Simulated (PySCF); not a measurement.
Input file:

```
{"job": {"kind": "epr", "basis": "pcH-1"}, "charge": 0, "multiplicity": 2}
C      1.243365    -0.330103     0.022396
Si    -0.464373     0.137753    -0.688583
O     -1.661800    -0.636065     0.144236
O     -0.802064     1.711298    -0.469929
H      1.530717    -1.341363    -0.247096
H      1.226536    -0.261453     1.109781
H      2.009093     0.343955    -0.344467
H     -1.676718    -1.585265     0.207465
H     -1.391194     1.967238     0.241017
```

Command:

```sh
OMP_NUM_THREADS=1 python probes_run.py task.json out
```

Geometry: GFN2-xTB.

The calculation used UKS B3LYP, pcH-1 on C H O Si, non-relativistic, mean-field spin-orbit, GIAO in PySCF 2.14.0, density-fitted response routines.

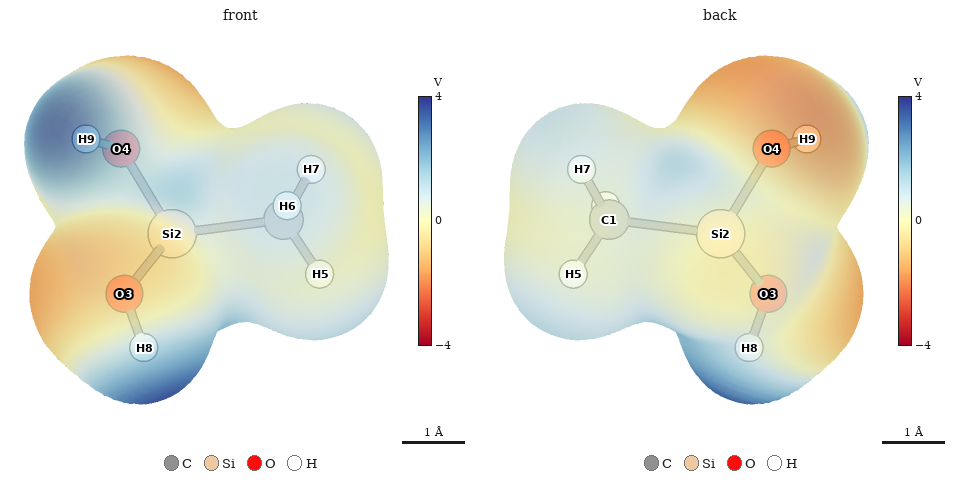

CH5O2Si (doublet). The electrostatic potential painted on the density surface at 0.004 e/bohr³, seen from the front and from behind; the colour scale runs from red (negative) to blue (positive).

Q: Which sites attract a positive test charge, and which a negative one?

A: A positive charge is drawn to the negative regions and a negative charge to the positive ones. The most negative region (about −1.8 V) lies over O4, the most positive (about +3.4 V) over H8. O4 is a likely acceptor of a hydrogen bond.

The PySCF run behind this (9 atoms in its input) took 25 s of wall time on one thread of Intel Xeon at 2.7 GHz, with a peak memory of 0.62 GiB. The host was shared with other jobs.
